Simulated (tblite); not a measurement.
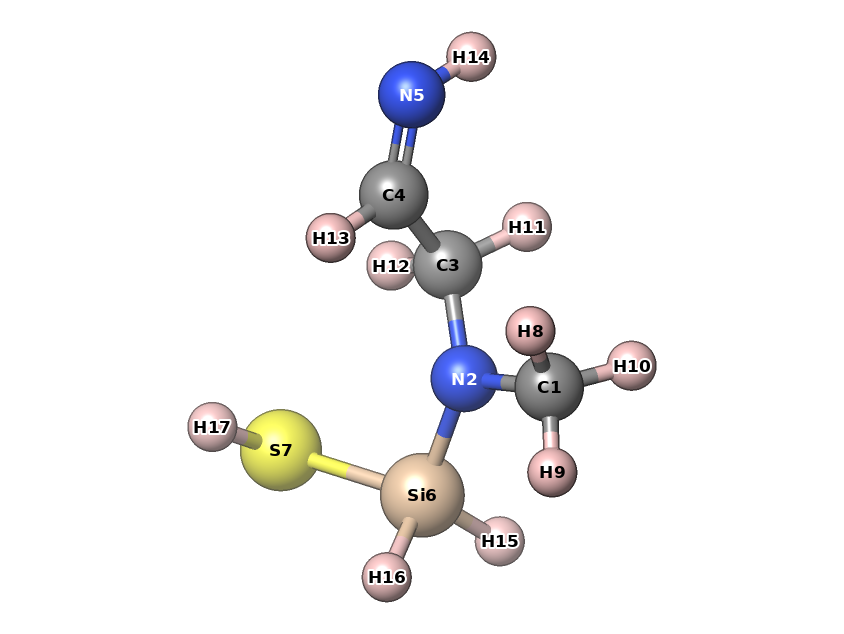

Depth is shown by fading: the farther an atom, the more it takes the colour of the background. Computed geometry: GFN2-xTB optimisation. A GFN2-xTB frequency run at this geometry shows a minimum.

> Which atoms or bonds are stereogenic?

Double bonds: C4=N5.

> What are the Cahn–Ingold–Prelog descriptors?

C4=N5: Z.

> Give a SMILES with the stereochemistry.

[H]/N=C\CN(C)[SiH2]S

Cost: the GFN2-xTB harmonic vibrations run behind this (17 atoms in its input) took 1.9 s (wall time) on one thread of Intel Xeon at 2.5 GHz, with a peak memory of 0.18 GiB. The host was shared with other jobs.
